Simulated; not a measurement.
## Ge₂H: geometry relaxation (part 1 of 3)

The run: geometry relaxation of Ge₂H (slab, 3 atoms in the cell). Method and program: DFT PBE+D3(BJ), scalar-relativistic, plane waves, PAW, PAW set soft_1, spin-polarised.

The input holds or restrains some coordinates. Forces given for the steps count only the free coordinates. Figures and captions count atoms from 1; the log counts them from 0 in places.

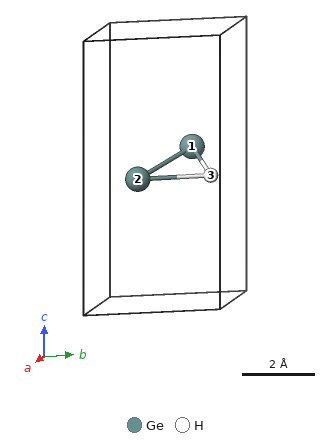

*The structure as given in the input (ball-and-stick view of the cell of the calculation, with the vacuum cut short, seen slightly off an axis; atoms are numbered from 1 in the order of the input). An atom can appear more than once, as a periodic image.*

## The input
```yaml
crystal:
  lattice:
    - [4.0226895355, 0.0, 0.0]
    - [-2.0113447678, 3.4837513293, 0.0]
    - [0.0, 0.0, 16.1842610144]
  atoms:
    - { symbol: Ge, position: [0.3333333333, 0.6666666667, 0.289433111] }
    - { symbol: Ge, position: [0.6666666667, 0.3333333333, 0.2471537005] }
    - { symbol: H, position: [0.7777777778, 0.8888888889, 0.2515350573], spin: 1.0 }
basis:
  ecutwfc: 420
kpoints:
  mp_grid: { grid: [9, 9, 1] }
hamiltonian:
  xc: pbe
  pseudopotentials: { kind: paw, paw: { folder: soft_1 } }
  dispersion: d3bj
scf:
  occupations: { method: gaussian, width: 0.1 }
output:
  forces: true
  eigenvalues: true
  populations: true
  write_density: true
  write_potential: true
  elf: true
  volumetric_format: npy
magnetization:
  spin_polarized: true
relax:
  adjacent_minimum: "off"
  f_tol: 0.025
  max_steps: 16
  constraints: [{ sites: [0, 1] }, { sites: [2], fix: xy }]
efield:
  axis: 3
  dipole_correction: true
  ramp_width: 0.04
```

Machine: 1 thread of Intel Xeon (Granite Rapids), 32 GiB of memory available, shared host.

Command:
```bash
dft run input.yaml --threads 1 --pin off --max-ram 3072MiB --backend cpu --events-out ev --progress --plain --runs-dir out
```

## Log
```
Engine: dft, x86_64-unknown-linux-gnu
Pseudopotentials: kind: paw
Pseudopotential: Ge, paw, valence charge 14, recommended cutoff 420 eV (normal), [file]
Pseudopotential: H, paw, valence charge 1, recommended cutoff 420 eV (normal), [file]
Functional definition: PBE
  parameter kappa = 0.804
  parameter beta = 0.06672455060314922
  exchange = pbe_x(kappa = kappa, mu = beta*pi^2/3)
  correlation = pbe_c(beta = beta)
Crystal: 3 atoms, lattice volume = 226.807 Å³
Basis set: ecut = 420 eV, 4447 PW (Γ), exchange–correlation on 54×54×240 points (8 copies of the dense FFT grid, shifted against one another)
Bands: 19, of which v1, the nominal top of the filled ones, is band 15 counted from 1 (14 counted from 0)
Symmetry: 2 space group operations
k-points: 25 of 81 (time reversal used)
Non-local potential: Ge, projectors of the file, l = 0: 2, l = 1: 2, l = 2: 3, l = 3: 1
Non-local potential: H, projectors of the file, l = 0: 2, l = 1: 1
PAW form: soft (Blöchl's): semilocal exchange-correlation on the pseudo side does not see the compensation charge
PAW one-centre angular grid: Ge, 590 points (default); XC on 64 Gauss nodes
PAW one-centre angular grid: H, 110 points (default); XC on 64 Gauss nodes
Initial density: superposition of atomic densities (neutral atoms: chi_scale 0, normalization atom)
Starting moments: Σ|m| = 1 μB on 1 of 3 sites
Initial wavefunctions: pseudopotential atomic-orbital guess
Functional: x = pbe(κ = 0.804, μ = 0.2195149727645171), c = pbe(β = 0.06672455060314922)
iter 1 solved again at ethr=2.62e-3 eV; its pass at ethr=3.10e-3 eV (dr2=7.60e-1 eV) is discarded
SCF iter   1: F=—  HF=-8603.087767 eV  |F-HF|=—  |Δ(HF+E_count)|=         —  Δρ=1.47e-2 (↑7.36e-3 ↓1.47e-2)  dr2=7.72e-1  dr2_m=1.45e-1  M=0.446 μB ∫|m|=0.480 μB  β_m=0.30  ethr=2.62e-3  p=-0.000 e·Å  D=-1.14e-6 V/Å  ΔV_dip=0.00 eV  dr2_dipole=1.87e-4  V_vac-E_F(+/−)=5.50/5.50 eV  ⟨swp⟩=1.0  Hψ=6589  notcnv=0
efield: sawtooth ramp at fractional position 0.7483 (placed from the atoms, in the widest stretch of the axis that holds none; the zero of the levels goes with the place), width 0.0400; the density the first Hamiltonian is built on has a dipole p = -0.000 e·Å; the dipole correction subtracts the counter field D = -1.14e-6 V/Å, which shifts the + side's vacuum level by +0.00 eV against the − side's; the planar-averaged density in the ramp window peaks in size at 2.2e-6 e/Å³
preconditioner: auto → LDOS  [metal: Δε(μ)=0.023 eV  Ē_g=9.353 eV  σ=0.100 eV  W_gap=0.13  n_scr=26 (ndim 8)  ℏωp=7.4 eV  f_vac=0.697  D(μ)=1.84/eV (n_scr^D=6)]
spin=Collinear: LDOS preconditioning applied to the charge; magnetization (m = ρ↑ − ρ↓) channel mixes plain (no charge-response kernel on spin).
SCF iter   2: F=—  HF=-8603.328765 eV  |F-HF|=—  |Δ(HF+E_count)|=   2.41e-1  Δρ=1.29e-2 (↑5.08e-3 ↓1.29e-2)  dr2=5.08e-1  dr2_m=1.07e-1  M=0.346 μB ∫|m|=0.374 μB  β_m=0.30  ethr=2.62e-3  p=0.003 e·Å  D=2.65e-3 V/Å  ΔV_dip=-0.04 eV  dr2_dipole=2.50e-4  V_vac-E_F(+/−)=5.20/5.24 eV  ⟨swp⟩=2.6  Hψ=1389  notcnv=0  defer=1  κ⁻¹=1.0e0(r=1)
SCF iter   3: F=—  HF=-8603.354011 eV  |F-HF|=—  |Δ(HF+E_count)|=   2.52e-2  Δρ=8.52e-3 (↑4.05e-3 ↓8.52e-3)  dr2=8.23e-2  dr2_m=7.40e-2  M=0.322 μB ∫|m|=0.340 μB  β_m=0.30  ethr=1.75e-3  p=0.007 e·Å  D=5.76e-3 V/Å  ΔV_dip=-0.09 eV  dr2_dipole=3.55e-4  V_vac-E_F(+/−)=4.50/4.59 eV  ⟨swp⟩=3.1  Hψ=1714  notcnv=0  defer=3  κ⁻¹=4.1e-2(r=2)
SCF iter   4: F=—  HF=-8603.426930 eV  |F-HF|=—  |Δ(HF+E_count)|=   7.29e-2  Δρ=6.76e-3 (↑3.25e-3 ↓6.76e-3)  dr2=4.38e-2  dr2_m=4.93e-2  M=0.277 μB ∫|m|=0.292 μB  β_m=0.30  ethr=2.84e-4  p=0.003 e·Å  D=2.45e-3 V/Å  ΔV_dip=-0.04 eV  dr2_dipole=6.69e-5  V_vac-E_F(+/−)=4.40/4.44 eV  ⟨swp⟩=2.0  Hψ=1500  notcnv=0  defer=6  κ⁻¹=1.3e-2(r=3)
SCF iter   5: F=—  HF=-8603.467174 eV  |F-HF|=—  |Δ(HF+E_count)|=   4.02e-2  Δρ=5.14e-3 (↑2.95e-3 ↓5.14e-3)  dr2=1.80e-2  dr2_m=3.30e-2  M=0.240 μB ∫|m|=0.254 μB  β_m=0.30  ethr=1.51e-4  p=-0.001 e·Å  D=-5.75e-4 V/Å  ΔV_dip=0.01 eV  dr2_dipole=9.41e-8  V_vac-E_F(+/−)=4.31/4.30 eV  ⟨swp⟩=2.1  Hψ=1206  notcnv=0  defer=6  κ⁻¹=4.0e-4(r=4)
SCF iter   6: F=—  HF=-8603.491529 eV  |F-HF|=—  |Δ(HF+E_count)|=   2.44e-2  Δρ=3.72e-3 (↑2.83e-3 ↓3.72e-3)  dr2=2.99e-3  dr2_m=2.22e-2  M=0.210 μB ∫|m|=0.221 μB  β_m=0.30  ethr=6.19e-5  p=-0.004 e·Å  D=-3.08e-3 V/Å  ΔV_dip=0.05 eV  dr2_dipole=3.85e-6  V_vac-E_F(+/−)=4.25/4.20 eV  ⟨swp⟩=2.2  Hψ=1357  notcnv=0  defer=6  κ⁻¹=2.0e-5(r=5)
SCF iter   7: F=—  HF=-8603.507819 eV  |F-HF|=—  |Δ(HF+E_count)|=   1.63e-2  Δρ=3.07e-3 (↑2.24e-3 ↓3.07e-3)  dr2=2.51e-3  dr2_m=1.46e-2  M=0.180 μB ∫|m|=0.190 μB  β_m=0.30  ethr=1.03e-5  p=-0.004 e·Å  D=-3.49e-3 V/Å  ΔV_dip=0.06 eV  dr2_dipole=4.31e-6  V_vac-E_F(+/−)=4.26/4.20 eV  ⟨swp⟩=2.0  Hψ=1216  notcnv=0  defer=6  κ⁻¹=1.8e-5(r=6)
SCF iter   8: F=—  HF=-8603.517877 eV  |F-HF|=—  |Δ(HF+E_count)|=   1.01e-2  Δρ=2.35e-3 (↑1.96e-3 ↓2.35e-3)  dr2=4.95e-4  dr2_m=9.65e-3  M=0.158 μB ∫|m|=0.167 μB  β_m=0.30  ethr=8.64e-6  p=-0.005 e·Å  D=-3.82e-3 V/Å  ΔV_dip=0.06 eV  dr2_dipole=4.98e-7  V_vac-E_F(+/−)=4.25/4.19 eV  ⟨swp⟩=2.0  Hψ=1176  notcnv=0  defer=6  κ⁻¹=1.3e-5(r=7)
SCF iter   9: F=—  HF=-8603.524507 eV  |F-HF|=—  |Δ(HF+E_count)|=   6.63e-3  Δρ=1.83e-3 (↑1.65e-3 ↓1.83e-3)  dr2=1.05e-4  dr2_m=6.29e-3  M=0.141 μB ∫|m|=0.148 μB  β_m=0.69  ethr=1.71e-6  p=-0.005 e·Å  D=-4.01e-3 V/Å  ΔV_dip=0.06 eV  dr2_dipole=1.04e-7  V_vac-E_F(+/−)=4.25/4.18 eV  ⟨swp⟩=2.1  Hψ=1218  notcnv=0  defer=6
Mixer restart at iter 9: flushing history
spin-set hold released at iteration 9 (site moments contracting): the magnetisation degrees of freedom join the quasi-Newton model from the next iteration; the mixer history was flushed
SCF iter  10: F=—  HF=-8603.532715 eV  |F-HF|=—  |Δ(HF+E_count)|=   8.21e-3  Δρ=1.01e-3 (↑8.80e-4 ↓1.01e-3)  dr2=9.16e-5  dr2_m=1.85e-3  M=0.111 μB ∫|m|=0.116 μB  β_m=0.48  ethr=3.63e-7  p=-0.005 e·Å  D=-4.01e-3 V/Å  ΔV_dip=0.06 eV  dr2_dipole=6.02e-13  V_vac-E_F(+/−)=4.24/4.18 eV  ⟨swp⟩=3.4  Hψ=1866  notcnv=0  defer=6
density mixer auto → msr1: a metal under ldos (density of states about μ 0.99 of a free-electron gas's, 26 screened modes)
SCF iter  11: F=—  HF=-8603.536447 eV  |F-HF|=—  |Δ(HF+E_count)|=   3.73e-3  Δρ=1.52e-4 (↑1.52e-4 ↓1.47e-4)  dr2=2.03e-5  dr2_m=4.27e-5  M=0.074 μB ∫|m|=0.075 μB  β_m=0.68  ethr=3.16e-7  p=-0.005 e·Å  D=-4.08e-3 V/Å  ΔV_dip=0.07 eV  dr2_dipole=3.05e-8  V_vac-E_F(+/−)=4.24/4.17 eV  ⟨swp⟩=3.0  Hψ=1910  notcnv=0  defer=6
SCF iter  12: F=—  HF=-8603.536779 eV  |F-HF|=—  |Δ(HF+E_count)|=   3.33e-4  Δρ=9.37e-5 (↑8.60e-5 ↓9.37e-5)  dr2=6.40e-6  dr2_m=1.60e-5  M=0.062 μB ∫|m|=0.063 μB  β_m=0.84  ethr=5.39e-8  p=-0.005 e·Å  D=-4.10e-3 V/Å  ΔV_dip=0.07 eV  dr2_dipole=3.07e-8  V_vac-E_F(+/−)=4.24/4.17 eV  ⟨swp⟩=17.3  Hψ=9915  notcnv=0
SCF iter  13: F=—  HF=-8603.536876 eV  |F-HF|=—  |Δ(HF+E_count)|=   9.70e-5  Δρ=6.26e-5 (↑6.26e-5 ↓6.00e-5)  dr2=6.00e-7  dr2_m=7.74e-6  M=0.048 μB ∫|m|=0.048 μB  β_m=0.92  ethr=2.21e-8  p=-0.005 e·Å  D=-4.10e-3 V/Å  ΔV_dip=0.07 eV  dr2_dipole=3.85e-8  V_vac-E_F(+/−)=4.24/4.18 eV  ⟨swp⟩=14.8  Hψ=9215  notcnv=0
SCF iter  14: F=—  HF=-8603.536953 eV  |F-HF|=—  |Δ(HF+E_count)|=   7.66e-5  Δρ=3.95e-5 (↑3.70e-5 ↓3.95e-5)  dr2=6.62e-7  dr2_m=2.92e-6  M=0.029 μB ∫|m|=0.029 μB  β_m=0.96  ethr=2.07e-9  p=-0.005 e·Å  D=-4.08e-3 V/Å  ΔV_dip=0.07 eV  dr2_dipole=1.17e-8  V_vac-E_F(+/−)=4.24/4.18 eV  ⟨swp⟩=14.6  Hψ=9303  notcnv=0
SCF iter  15: F=—  HF=-8603.536994 eV  |F-HF|=—  |Δ(HF+E_count)|=   4.04e-5  Δρ=1.66e-5 (↑1.35e-5 ↓1.66e-5)  dr2=1.17e-6  dr2_m=2.90e-7  M=0.008 μB ∫|m|=0.008 μB  β_m=0.89  ethr=2.07e-9  p=-0.005 e·Å  D=-4.03e-3 V/Å  ΔV_dip=0.07 eV  dr2_dipole=2.32e-8  V_vac-E_F(+/−)=4.24/4.18 eV  ⟨swp⟩=14.8  Hψ=9436  notcnv=0
SCF iter  16: F=—  HF=-8603.536996 eV  |F-HF|=—  |Δ(HF+E_count)|=   2.37e-6  Δρ=6.77e-6 (↑5.95e-6 ↓6.77e-6)  dr2=2.16e-7  dr2_m=5.23e-8  M=0.003 μB ∫|m|=0.003 μB  β_m=0.92  ethr=2.07e-9  p=-0.005 e·Å  D=-4.03e-3 V/Å  ΔV_dip=0.07 eV  dr2_dipole=9.65e-9  V_vac-E_F(+/−)=4.24/4.18 eV  ⟨swp⟩=12.9  Hψ=7952  notcnv=0
SCF iter  17: F=—  HF=-8603.536996 eV  |F-HF|=—  |Δ(HF+E_count)|=   5.56e-7  Δρ=2.71e-6 (↑2.71e-6 ↓2.48e-6)  dr2=6.18e-8  dr2_m=5.16e-9  M=0.001 μB ∫|m|=0.001 μB  β_m=0.81  ethr=7.46e-10  p=-0.005 e·Å  D=-4.03e-3 V/Å  ΔV_dip=0.07 eV  dr2_dipole=1.52e-9  V_vac-E_F(+/−)=4.24/4.18 eV  ⟨swp⟩=12.0  Hψ=7346  notcnv=0
SCF iter  18: F=-8603.536996 eV  HF=-8603.536996 eV  |F-HF|=4.69e-9  |Δ(HF+E_count)|=   5.21e-8  Δρ=9.71e-7 (↑6.03e-7 ↓9.71e-7)  dr2=8.85e-9  dr2_m=5.60e-10  M=0.000 μB ∫|m|=0.000 μB  ethr=2.13e-10  p=-0.005 e·Å  D=-4.03e-3 V/Å  ΔV_dip=0.07 eV  dr2_dipole=1.03e-9  V_vac-E_F(+/−)=4.24/4.18 eV  ⟨swp⟩=11.2  Hψ=6703  notcnv=0
WARN: the starting moments were not kept: the SCF closed with an absolute magnetisation of 2.0e-4 μB, where they sum to 1 μB in size (1 site). That is at most 0.1 of that sum. Measured as dr2_m measures the in/out step, that magnetisation stands 3.2e-9 eV from none, at or under the dr2_threshold of 1.6e-5 eV: it is no larger than a step whose dr2_m would equal this threshold. The system may hold no moment; this SCF shows only that its start led to no more than that. To try another start: raise the starting moments (crystal.atoms[].spin, magnetization.per_species, magnetization.initial_magnetization, or on a non-collinear deck that types none of these the spinor_matrix: blocks that start its atoms; where the total moment is fixed, keep their sum and leave initial_magnetization as it is; typed ones take the place of any that the run laid by itself, positive ones on a crystal's lanthanoids without a Hubbard term where scf.initial_density.shell_occupations: [] is typed) or, if the notice of its spin-set hold's release reads "site moments contracting" or "site moments show no strong build", lengthen the hold (scf.mixing.spin_hold: { on: { confirm: 4 } }). Each may lead to a state that holds a moment. A second SCF, from the converged charge density, with the starting moments and any scf.initial_density.shell_occupations laid on it anew, would have followed, and was not run: the deck does not ask for one (magnetization.retry_lost_moments is false, the default). To let it run, set magnetization.retry_lost_moments: true and run the deck again, where that key's refused combinations let it; where memory then withholds it, that run's warning says so.
SCF 1 converged in 18 iterations: F = -8603.536996 eV  dr2 = 8.85e-9
  greatest PAW one-centre occupation: 0.998 electrons in one spin orbital (limit 2), on the Ge atom at site 1 (counted from 0), in its partial waves of l = 2
relax step   1: F+E_penalty+E_count = -8603.53699649 eV  Δ(F+E_penalty+E_count) = +0.000e0 eV  max|allowed force component| = 5.285e-1 eV/Å  Δτ_max = 0.0000 Å  (18 SCF iters, dr2 threshold 1.56e-5 eV, accepted)
Initial density: handed on by an earlier stage of this run
Starting moments: Σ|m| = 1 μB on 1 of 3 sites; this step starts from the density that it was given
Initial wavefunctions: those handed on with the density
iter 1 solved again at ethr=1.26e-4 eV; its pass at ethr=3.10e-3 eV (dr2=3.66e-2 eV) is discarded
```
